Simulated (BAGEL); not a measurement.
# CH3AlF2 (SMILES [CH3][Al]([F])[F]) at PBE0/def2-SVPD (density fitting with qzvpp-jkfit)

What is the energy change on altering one bond length of CH3AlF2 at PBE0/def2-SVPD (density fitting with qzvpp-jkfit)? 

The results are computed with BAGEL 1.2.2.

1 further run of the same task is left out (set aside as unsound or not needed).

**1. The structure to begin with**

The species is CH3AlF2 (7 atoms), meant as a singlet with charge 0. SMILES: `[CH3][Al]([F])[F]`. The coordinates come from a PBE0-D4/def2-TZVP relaxation.

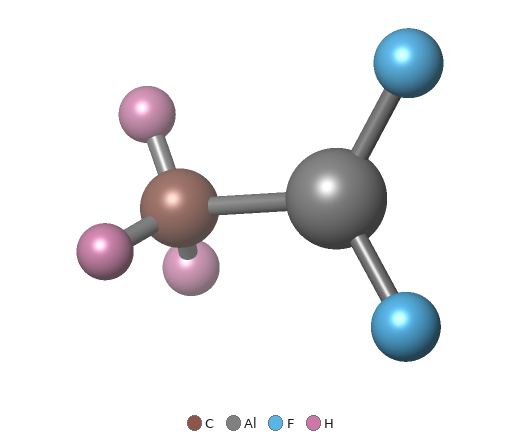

Viewed from a chosen angle; carbon brown, aluminium grey, fluorine blue, hydrogen pink.

**2. The energy at PBE0/def2-SVPD (density fitting with qzvpp-jkfit)**

The input, calc.json:

```json
{ "bagel" : [

{
  "title" : "molecule",
  "basis" : "def2-svpd.json",
  "df_basis" : "qzvpp-jkfit",
  "angstrom" : true,
  "geometry" : [
    { "atom" : "C", "xyz" : [      -0.253600,       0.825900,      -0.238700 ] },
    { "atom" : "Al", "xyz" : [       0.293100,      -0.956200,       0.245500 ] },
    { "atom" : "F", "xyz" : [       1.513200,      -1.219500,       1.315500 ] },
    { "atom" : "F", "xyz" : [      -0.423400,      -2.297600,      -0.378600 ] },
    { "atom" : "H", "xyz" : [      -1.075800,       0.816000,      -0.956100 ] },
    { "atom" : "H", "xyz" : [      -0.573400,       1.384500,       0.645100 ] },
    { "atom" : "H", "xyz" : [       0.581100,       1.378900,      -0.678200 ] }
  ]
},

{
  "title" : "ks",
  "xc_func" : "pbe0"
},

{
  "title" : "print",
  "file" : "orbitals.molden",
  "orbitals" : true
}

]}
```

The basis set def2-SVPD is read from a file made from the Basis Set Exchange's data (not shown).

Launch:

```console
$ BAGEL_NUM_THREADS=1 BAGEL calc.json > calc.out
```

The program printed:

```text
* using 1 threads per process

  ===============================================================
  ===============================================================

  *** Geometry ***

  { "atom" : "C", "xyz" : [     -0.479235,      1.560725,     -0.451078 ] },
  { "atom" : "Al", "xyz" : [      0.553879,     -1.806956,      0.463928 ] },
  { "atom" : "F", "xyz" : [      2.859534,     -2.304521,      2.485935 ] },
  { "atom" : "F", "xyz" : [     -0.800110,     -4.341835,     -0.715450 ] },
  { "atom" : "H", "xyz" : [     -2.032967,      1.542017,     -1.806767 ] },
  { "atom" : "H", "xyz" : [     -1.083569,      2.616326,      1.219062 ] },
  { "atom" : "H", "xyz" : [      1.098120,      2.605743,     -1.281612 ] },

  Number of auxiliary basis functions:      411

  Since a DF basis is specified, we compute 2- and 3-index integrals:
    o Being stored without compression. Storage requirement is 0.043 GB

  Number of basis functions:      114
  Number of electrons      :       40

    * METHOD: MOLECULE                             0.31

  *** Kohn-Sham DFT ***

    * Removing 11575 points whose weight is below 1.00e-10
    * Grid points: 92767

  === Nuclear Repulsion ===
   156.1292904402

       - DIIS with orbital gradients will be used.

  === KS iteration (pbe0 / def2-svpd.json) ===
      0       -449.85140865          0.08885707           0.57
      1       -315.25991853          0.20529912           0.55
      2       -406.95835331          0.12275313           0.55
      3       -437.11473458          0.16232575           0.56
      4       -480.38007732          0.04541592           0.55
      5       -480.64442194          0.04309209           0.56
      6       -481.30582249          0.02241109           0.56
      7       -481.49613413          0.01257991           0.57
      8       -481.58603014          0.00259697           0.58
      9       -481.58849229          0.00146986           0.58
     10       -481.58972589          0.00035351           0.57
     11       -481.58978367          0.00014617           0.57
     12       -481.58979509          0.00002881           0.57
     13       -481.58979556          0.00000548           0.57
     14       -481.58979558          0.00000134           0.57
     15       -481.58979558          0.00000069           0.57
     16       -481.58979558          0.00000052           0.57
     17       -481.58979558          0.00000007           0.57
     18       -481.58979558          0.00000004           0.57
     19       -481.58979558          0.00000001           0.57
    * SCF iteration converged.

    * Permanent dipole moment:
           (    0.268011,    -0.863192,     0.237463) a.u.

    * METHOD: KS                                  12.09

    * METHOD: PRINT                                0.05

  ===============================================================
```

Wall time 13 s (1 thread of Arm Neoverse N1, shared host); peak memory 0.48 GiB.

**3. The distorted shape, same level**

The input, dft.json:

```json
{ "bagel" : [

{
  "title" : "molecule",
  "basis" : "def2-svpd.json",
  "df_basis" : "qzvpp-jkfit",
  "angstrom" : true,
  "geometry" : [
    { "atom" : "C", "xyz" : [       0.002233,       0.379033,      -0.945720 ] },
    { "atom" : "Al", "xyz" : [       0.548933,      -1.403067,      -0.461520 ] },
    { "atom" : "F", "xyz" : [       1.769033,      -1.666367,       0.608480 ] },
    { "atom" : "F", "xyz" : [      -0.167567,      -2.744467,      -1.085620 ] },
    { "atom" : "H", "xyz" : [      -0.819967,       0.369133,      -1.663120 ] },
    { "atom" : "H", "xyz" : [      -0.573400,       1.384500,       0.645100 ] },
    { "atom" : "H", "xyz" : [       0.836933,       0.932033,      -1.385220 ] }
  ]
},

{
  "title" : "ks",
  "xc_func" : "pbe0"
},

{
  "title" : "print",
  "file" : "orbitals.molden",
  "orbitals" : true
}

]}
```

The basis set def2-SVPD is read from a file made from the Basis Set Exchange's data (not shown).

Launch:

```console
$ BAGEL_NUM_THREADS=1 BAGEL dft.json > dft.out
```

The program printed:

```text
* using 1 threads per process

  ===============================================================
  ===============================================================

  *** Geometry ***

  { "atom" : "C", "xyz" : [      0.004220,      0.716269,     -1.787152 ] },
  { "atom" : "Al", "xyz" : [      1.037333,     -2.651412,     -0.872146 ] },
  { "atom" : "F", "xyz" : [      3.342988,     -3.148977,      1.149861 ] },
  { "atom" : "F", "xyz" : [     -0.316656,     -5.186291,     -2.051524 ] },
  { "atom" : "H", "xyz" : [     -1.549513,      0.697560,     -3.142841 ] },
  { "atom" : "H", "xyz" : [     -1.083569,      2.616326,      1.219062 ] },
  { "atom" : "H", "xyz" : [      1.581574,      1.761287,     -2.617686 ] },

  Number of auxiliary basis functions:      411

  Since a DF basis is specified, we compute 2- and 3-index integrals:
    o Being stored without compression. Storage requirement is 0.043 GB

  Number of basis functions:      114
  Number of electrons      :       40

    * METHOD: MOLECULE                             0.31

  *** Kohn-Sham DFT ***

    * Removing 10766 points whose weight is below 1.00e-10
    * Grid points: 93576

  === Nuclear Repulsion ===
   153.7378300428

       - DIIS with orbital gradients will be used.

  === KS iteration (pbe0 / def2-svpd.json) ===
      0       -450.58180856          0.08795455           0.58
      1       -320.69088855          0.18483157           0.56
      2       -408.47025210          0.12114012           0.62
      3       -460.01977969          0.16263049           0.59
      4       -480.43702385          0.04080704           0.56
      5       -478.49110913          0.06733582           0.56
      6       -479.78834728          0.05498255           0.56
      7       -481.15746874          0.02288325           0.56
      8       -481.29005737          0.01571671           0.56
      9       -481.45638328          0.00300814           0.56
     10       -481.46184647          0.00070296           0.56
     11       -481.46211138          0.00023544           0.56
     12       -481.46214545          0.00003449           0.57
     13       -481.46214608          0.00000830           0.57
     14       -481.46214613          0.00000154           0.57
     15       -481.46214613          0.00000079           0.57
     16       -481.46214613          0.00000028           0.56
     17       -481.46214613          0.00000008           0.56
     18       -481.46214613          0.00000006           0.56
     19       -481.46214613          0.00000002           0.56
     20       -481.46214613          0.00000001           0.56
    * SCF iteration converged.

    * Permanent dipole moment:
           (    0.199106,    -0.734962,     0.436559) a.u.

    * METHOD: KS                                  12.70

    * METHOD: PRINT                                0.06

  ===============================================================
```

It took 14 s on 1 thread of Arm Neoverse N1, shared host; peak memory 0.49 GiB.

**4. Summary of results**

At PBE0/def2-SVPD (density fitting with qzvpp-jkfit):

```
                                                         quantity          value
                                        first shape: total energy  -481.58980 Eh
                                       first shape: dipole moment         2.38 D
                                         first shape: HOMO energy       -9.42 eV
                                         first shape: LUMO energy       -0.81 eV
                                       first shape: HOMO–LUMO gap        8.61 eV
                                    distorted shape: total energy  -481.46215 Eh
                                   distorted shape: dipole moment         2.23 D
                                     distorted shape: HOMO energy       -8.71 eV
                                     distorted shape: LUMO energy       -2.75 eV
                                   distorted shape: HOMO–LUMO gap        5.95 eV
energy change with the C1–H6 bond stretched from 1.093 to 1.968 Å       3.474 eV
```

What this shows: With the C1–H6 bond stretched from 1.093 to 1.968 Å the energy rises by 3.47 eV (80 kcal/mol). The first shape isn't relaxed at this level, so the change isn't measured from a minimum.
